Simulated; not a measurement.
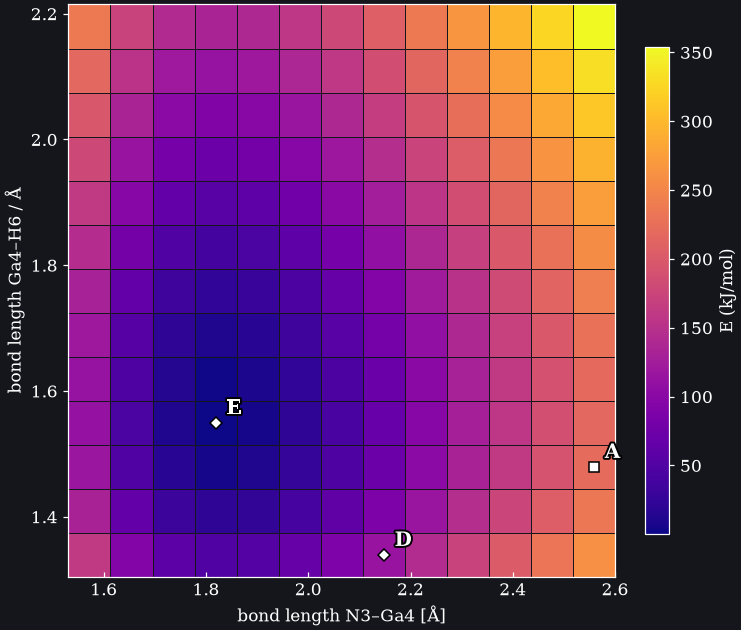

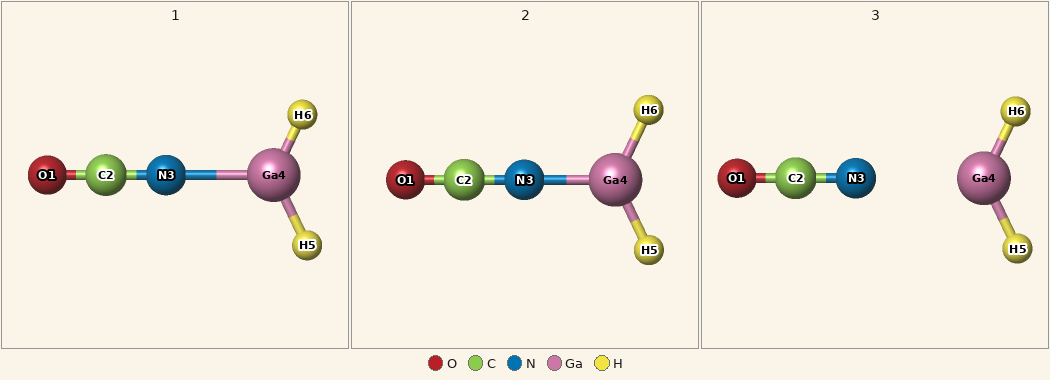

CH2GaNO, SMILES O=C=[N][GaH2]. First axis: bond length N3–Ga4. Second axis: bond length Ga4–H6. Nothing is relaxed (all other coordinates rigid). The scan uses a 13 × 13 grid. Points are written as (first, second). Energies are in kJ/mol, from the relaxed molecule at the same level. All numbers below come from RKS PBE0-D4/def2-SVP.

The picture shows one coloured cell a grid point, lettered points. The numbered pictures are the structures at these points, in random order.

**Which structure belongs to which point?**

A is structure 3: (2.559 Å, 1.479 Å), 220 kJ/mol; D is structure 1: (2.148 Å, 1.339 Å), 115 kJ/mol; E is structure 2: (1.819 Å, 1.549 Å), 0.14 kJ/mol.

Run time: the run behind this (6 atoms in its input) needed 8.4 min (wall time) on one thread of Arm Neoverse V2. The host was shared, so the time is rough. The program was a development build.
